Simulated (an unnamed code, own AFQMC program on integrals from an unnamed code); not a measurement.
# Al2H2 (singlet): AFQMC on the coupled-cluster ladder, cc-pVDZ, part 3 of 3

unnamed code, Gaussian basis, and an in-house AFQMC program on its integrals; all values are calculated; cc-pVDZ, frozen cores. Earlier steps stand in the parts before.

### Step 19. Phaseless AFQMC, CISD trial on UHF

It reads the integrals that the CCSD(T) run on this determinant wrote.

On the command line:

```sh
> afqmc ham --method phaseless --trial cisd --walkers 70 --populations 1 --least-time 40 --time-step 0.005 --steps-per-block 50 --equilibration-blocks 28 --max-blocks 300 --target-error 0.00034 --factor-cut 1e-05 --start spin_pure --seed 7246 --release-times 0.24,0.51,0.99,1.62,2.4 --release-step 0.03 --release-every 4 --taylor-order 6
```

The log of the run:

```text
orbitals 36  electrons 4 4  factors 266 of 448
reference energy -484.92971349 Eh
CCSD correlation -0.13986388 Eh in 16 cycles, weight of the determinant in the CISD state 0.7089
energy of the start -485.041876 Eh
 block  time / (1/Eh)  mean weight  energy / Eh
     1     0.250  0.9997  -485.049742
     2     0.500  0.9992  -485.056512
     3     0.750  0.9994  -485.061742
     4     1.000  1.0005  -485.067471
     5     1.250  1.0001  -485.067655
     6     1.500  0.9998  -485.068214
     7     1.750  0.9995  -485.069282
     8     2.000  1.0017  -485.070995
     9     2.250  1.0008  -485.075916
    10     2.500  1.0002  -485.077819
    17     4.250  1.0001  -485.071091
    25     6.250  0.9993  -485.078018
    33     8.250  0.9986  -485.080980
    41    10.250  0.9996  -485.076789
    49    12.250  1.0002  -485.081389
    57    14.250  0.9990  -485.080157
    65    16.250  1.0002  -485.075874
    73    18.250  0.9997  -485.085608
    81    20.250  0.9991  -485.080949
    89    22.250  0.9995  -485.084660
    97    24.250  0.9989  -485.078168
   105    26.250  1.0002  -485.071410
   113    28.250  0.9992  -485.079868
   121    30.250  1.0008  -485.075884
   129    32.250  0.9988  -485.078720
   137    34.250  0.9994  -485.079298
   145    36.250  1.0003  -485.078884
   153    38.250  1.0009  -485.081303
   161    40.250  0.9993  -485.077585
   169    42.250  1.0000  -485.081343
   177    44.250  1.0008  -485.075910
   185    46.250  1.0002  -485.076613
   193    48.250  1.0008  -485.082817
   201    50.250  1.0000  -485.080362
   209    52.250  1.0000  -485.079858
   217    54.250  0.9991  -485.074255
   225    56.250  0.9995  -485.076054
   233    58.250  1.0000  -485.080869
   241    60.250  1.0002  -485.076963
   249    62.250  0.9997  -485.080958
   257    64.250  1.0003  -485.074185
   265    66.250  1.0014  -485.079228
   273    68.250  0.9997  -485.080412
   281    70.250  1.0017  -485.075320
   289    72.250  1.0003  -485.076074
   297    74.250  1.0004  -485.082967
   305    76.250  0.9994  -485.078812
   313    78.250  1.0010  -485.084276
   321    80.250  0.9992  -485.075838
blocks merged  error / Eh  count
     1  0.000218  300
     2  0.000274  150
     4  0.000343  75
     8  0.000417  37
    16  0.000487  18
    32  0.000519  9
released: time / (1/Eh)  energy / Eh  error  mean overlap
  0.24  -485.078551  0.000408  1.0002
  0.51  -485.078750  0.000346  0.9947
  0.99  -485.078624  0.000392  1.0021
  1.62  -485.078534  0.000435  1.0142
  2.40  -485.078378  0.000555  1.0126
energy -485.078567 +/- 0.000487 Eh
```

Energy -13199.6602 ± 0.0133 eV. Caveats: constraint bias not in the error.

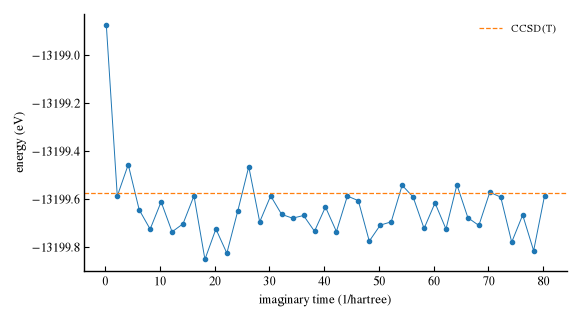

Block energies along the walk.

### Step 20. Phaseless AFQMC, single-determinant trial on UHF

It reads the integrals that the CCSD(T) run on this determinant wrote.

On the command line:

```sh
> afqmc ham --method phaseless --trial hf --walkers 140 --populations 1 --least-time 40 --time-step 0.005 --steps-per-block 20 --equilibration-blocks 112 --max-blocks 600 --target-error 0.00102 --factor-cut 1e-05 --start spin_pure --seed 1464 --taylor-order 6
```

The log of the run:

```text
orbitals 36  electrons 4 4  factors 266 of 448
reference energy -484.92971349 Eh
CCSD correlation -0.13986388 Eh in 16 cycles, weight of the determinant in the CISD state 0.7089
energy of the start -484.937288 Eh
 block  time / (1/Eh)  mean weight  energy / Eh
     1     0.100  1.0000  -484.956547
     2     0.200  1.0007  -484.971959
     3     0.300  1.0020  -484.984416
     4     0.400  1.0001  -484.994053
     5     0.500  1.0002  -485.003423
     6     0.600  1.0004  -485.011856
     7     0.700  1.0008  -485.019948
     8     0.800  1.0001  -485.025818
     9     0.900  1.0007  -485.030172
    10     1.000  0.9996  -485.039530
    18     1.800  1.0006  -485.055276
    35     3.500  0.9990  -485.073295
    52     5.200  1.0003  -485.070074
    69     6.900  0.9995  -485.062718
    86     8.600  1.0002  -485.076318
   103    10.300  1.0007  -485.074387
   120    12.000  1.0002  -485.087146
   137    13.700  0.9997  -485.080287
   154    15.400  1.0003  -485.073947
   171    17.100  0.9992  -485.067023
   188    18.800  1.0008  -485.078721
   205    20.500  1.0000  -485.086113
   222    22.200  1.0009  -485.077097
   239    23.900  1.0014  -485.070158
   256    25.600  1.0003  -485.073488
   273    27.300  1.0013  -485.062973
   290    29.000  1.0001  -485.070558
   307    30.700  1.0006  -485.086303
   324    32.400  0.9998  -485.093523
   341    34.100  1.0008  -485.091770
   358    35.800  0.9999  -485.089679
   375    37.500  1.0004  -485.098116
   392    39.200  1.0005  -485.074318
   409    40.900  0.9997  -485.063786
   426    42.600  0.9991  -485.072583
   443    44.300  1.0001  -485.073312
   460    46.000  1.0008  -485.088272
   477    47.700  1.0003  -485.067769
   494    49.400  0.9992  -485.084848
   511    51.100  1.0006  -485.094530
   528    52.800  1.0001  -485.074570
   545    54.500  1.0018  -485.084488
   562    56.200  0.9992  -485.076333
   579    57.900  0.9999  -485.064838
   596    59.600  1.0010  -485.083107
   613    61.300  0.9995  -485.082297
   630    63.000  1.0000  -485.085767
   647    64.700  0.9998  -485.075235
   664    66.400  1.0001  -485.082717
   681    68.100  1.0003  -485.077330
   698    69.800  1.0002  -485.072337
blocks merged  error / Eh  count
     1  0.000394  600
     2  0.000518  300
     4  0.000690  150
     8  0.000873  75
    16  0.001077  37
    32  0.001255  18
    64  0.000989  9
energy -485.078524 +/- 0.001255 Eh
```

Energy -13199.6591 ± 0.0341 eV. Caveats: constraint bias not in the error.

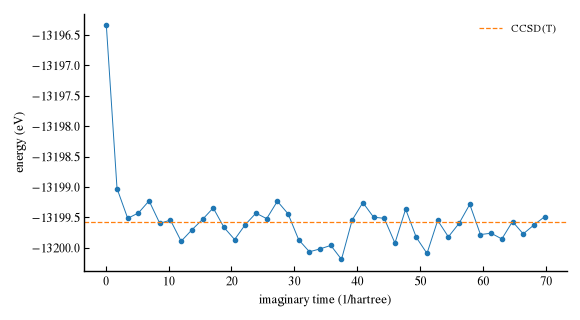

Block energies along the walk.

### Step 21. Free-projection AFQMC, CISD trial on UHF

It reads the integrals that the CCSD(T) run on this determinant wrote.

On the command line:

```sh
> afqmc ham --method free --trial cisd --walkers 70 --time-step 0.03 --max-blocks 80 --target-error 0.00034 --factor-cut 1e-05 --seed 6537 --times 0,0.3,0.6,1.2,1.8,2.4,3.6,4.8,6 --taylor-order 8
```

The log of the run:

```text
orbitals 36  electrons 4 4  factors 266 of 448
reference energy -484.92971349 Eh
CCSD correlation -0.13986388 Eh in 16 cycles, weight of the determinant in the CISD state 0.7089
repeat  energy at the last time / Eh  error
    10  -485.078765  0.002051
    20  -485.077072  0.001198
    30  -485.075953  0.000879
    40  -485.076284  0.000754
    50  -485.077365  0.000828
    60  -485.077392  0.000782
    70  -485.077851  0.000761
    80  -485.077597  0.000790
time / (1/Eh)  energy / Eh  error  mean overlap
  0.00  -485.069624  0.000158  1.4105
  0.30  -485.071849  0.000149  1.4210
  0.60  -485.073592  0.000194  1.4148
  1.20  -485.075674  0.000276  1.4009
  1.80  -485.076328  0.000345  1.3996
  2.40  -485.076792  0.000376  1.3968
  3.60  -485.078010  0.000462  1.3684
  4.80  -485.077699  0.000611  1.3950
  6.00  -485.077597  0.000790  1.4212
energy -485.077597 +/- 0.000790 Eh
```

Energy -13199.6339 ± 0.0215 eV. Caveats: remainder of the start not in the error; start is not spin pure; error above the target.

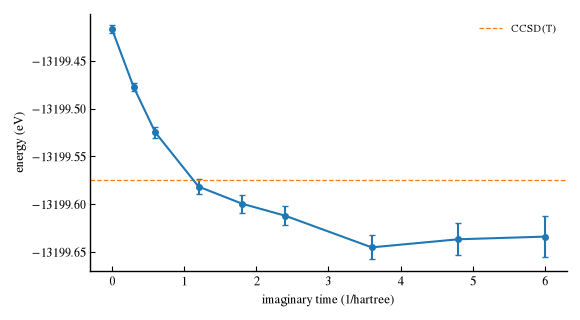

Energy against projection time, with error bars.

### Step 22. Phaseless AFQMC, first-order trial on UHF (settings varied)

It reads the integrals that the CCSD(T) run on this determinant wrote.

On the command line:

```sh
> afqmc ham --method phaseless --trial mp1 --walkers 2 --populations 1 --least-time 40 --time-step 0.02 --steps-per-block 50 --equilibration-blocks 3 --max-blocks 60 --target-error 0.00068 --factor-cut 1e-05 --start determinant --seed 7651 --taylor-order 6
```

The log of the run:

```text
orbitals 36  electrons 4 4  factors 266 of 448
reference energy -484.92971349 Eh
CCSD correlation -0.13986388 Eh in 16 cycles, weight of the determinant in the CISD state 0.7089
energy of the start -485.025864 Eh
 block  time / (1/Eh)  mean weight  energy / Eh
     1     1.000  1.0212  -485.046824
     2     2.000  1.0495  -485.047427
     3     3.000  1.0079  -485.067138
     4     4.000  1.0252  -485.098915
     5     5.000  1.0398  -485.117252
     6     6.000  1.0117  -485.100364
     7     7.000  1.0145  -485.067669
     8     8.000  1.0006  -485.059774
     9     9.000  0.9788  -485.059799
    10    10.000  1.0031  -485.057881
    11    11.000  0.9803  -485.056910
    12    12.000  1.0069  -485.061507
    13    13.000  1.0234  -485.083817
    14    14.000  0.9848  -485.081501
    15    15.000  1.0243  -485.089287
    16    16.000  0.9998  -485.071286
    17    17.000  1.0204  -485.067955
    18    18.000  0.9928  -485.097282
    19    19.000  1.0420  -485.058051
    20    20.000  1.0171  -485.057749
    21    21.000  0.9834  -485.059619
    22    22.000  0.9794  -485.062130
    23    23.000  0.9893  -485.073965
    24    24.000  1.0213  -485.088221
    25    25.000  1.0262  -485.112543
    26    26.000  0.9992  -485.094217
    27    27.000  0.9875  -485.076200
    28    28.000  1.0069  -485.055655
    29    29.000  1.0142  -485.063281
    30    30.000  0.9903  -485.106544
    31    31.000  0.9934  -485.058399
    32    32.000  0.9637  -485.081541
    33    33.000  0.9889  -485.064443
    34    34.000  1.0429  -485.085161
    35    35.000  1.0204  -485.101873
    36    36.000  0.9744  -485.133579
    37    37.000  0.9818  -485.124005
    38    38.000  1.0175  -485.153184
    39    39.000  1.0124  -485.097101
    40    40.000  1.0013  -485.128641
    41    41.000  0.9801  -485.095148
    42    42.000  0.9748  -485.087720
    43    43.000  0.9989  -485.084983
    44    44.000  1.0197  -485.104112
    45    45.000  0.9998  -485.094349
    46    46.000  1.0108  -485.073173
    47    47.000  0.9674  -485.078121
    48    48.000  1.0151  -485.112871
    49    49.000  1.0291  -485.081545
    50    50.000  1.0101  -485.070411
    51    51.000  1.0217  -485.089997
    52    52.000  1.0092  -485.081038
    53    53.000  0.9995  -485.057103
    54    54.000  0.9971  -485.056585
    55    55.000  1.0284  -485.059140
    56    56.000  0.9666  -485.053976
    57    57.000  0.9778  -485.069274
    58    58.000  1.0338  -485.070689
    59    59.000  0.9859  -485.059318
    60    60.000  0.9652  -485.064583
    61    61.000  0.9995  -485.059474
    62    62.000  1.0106  -485.077379
    63    63.000  0.9996  -485.061684
blocks merged  error / Eh  count
     1  0.002913  60
     2  0.003612  30
     4  0.004744  15
energy -485.080906 +/- 0.003612 Eh
```

Energy -13199.7239 ± 0.0983 eV. The run doesn't count as converged. Caveats: constraint bias not in the error; error not settled; error above the target.

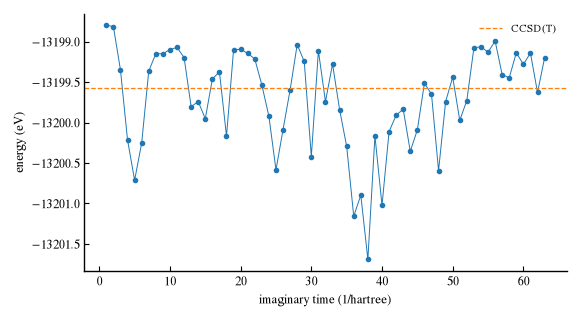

Block energies along the walk.

### Step 23. AFQMC on the ladder

On the RHF determinant, counted from CCSDT(Q) (a yardstick, not exact):

```
                                                   level  energy (eV)  from CCSDT(Q) (kcal/mol)  statistical error (kcal/mol)
                                                      HF  -13195.2329                   +102.46                                       
                                                     MP2  -13198.4087                    +29.22                                       
                                                    CCSD  -13199.4759                     +4.61                                       
                                                 CCSD(T)  -13199.6253                     +1.17                                       
                                                CCSDT(Q)  -13199.6759                      0.00                                       
     Phaseless AFQMC, CISD trial, step 0.005, 70 walkers  -13199.6621                     +0.32                          0.20
Free-projection AFQMC, CISD trial, step 0.03, 70 walkers  -13199.6908                     -0.34                          0.35
```

On the UHF determinant, counted from CCSDT(Q) (a yardstick, not exact):

```
                                                             level  energy (eV)  from CCSDT(Q) (kcal/mol)  statistical error (kcal/mol)
                                                                HF  -13195.6097                    +93.77                                       
                                                               MP2  -13198.2261                    +33.43                                       
                                                              CCSD  -13199.4156                     +6.00                                       
                                                           CCSD(T)  -13199.5747                     +2.33                                       
                                                          CCSDT(Q)  -13199.6758                      0.00                                       
               Phaseless AFQMC, CISD trial, step 0.005, 70 walkers  -13199.6602                     +0.36                          0.31
Phaseless AFQMC, single-determinant trial, step 0.005, 140 walkers  -13199.6591                     +0.39                          0.79
          Free-projection AFQMC, CISD trial, step 0.03, 70 walkers  -13199.6339                     +0.97                          0.50
```

The functionals' totals stand on their own zeros and serve differences with other points: PBE -13216.417 eV; r2SCAN -13222.270 eV; PBE0 -13217.664 eV; B3LYP -13225.242 eV; wB97M-V -13222.831 eV; B2PLYP -13217.259 eV.

### Step 24. Outcome

The summary covers parts 1 to 3.

| quantity | value |
| --- | --- |
| CCSD(T) on RHF from CCSDT(Q) | +1.17 kcal/mol |
| Phaseless AFQMC, CISD trial on RHF from CCSDT(Q) | +0.32 ± 0.20 kcal/mol |
| Free-projection AFQMC, CISD trial on RHF from CCSDT(Q) | -0.34 ± 0.35 kcal/mol |
| CCSD(T) on UHF from CCSDT(Q) | +2.33 kcal/mol |
| Phaseless AFQMC, CISD trial on UHF from CCSDT(Q) | +0.36 ± 0.31 kcal/mol |
| Phaseless AFQMC, single-determinant trial on UHF from CCSDT(Q) | +0.39 ± 0.79 kcal/mol |
| Free-projection AFQMC, CISD trial on UHF from CCSDT(Q) | +0.97 ± 0.50 kcal/mol |

On RHF the phaseless walk with the CISD trial lies +0.32 kcal/mol from CCSDT(Q), within three error bars. Free projection has no constraint; at the last time it gives -0.34 ± 0.35 kcal/mol. On UHF the phaseless walk with the CISD trial lies +0.36 kcal/mol from CCSDT(Q), within three error bars. Free projection has no constraint; at the last time it gives +0.97 ± 0.50 kcal/mol, and from a start that isn't spin pure other spins can mix in. Error bars are statistical and leave out the constraint, the time step and what remains of the start.
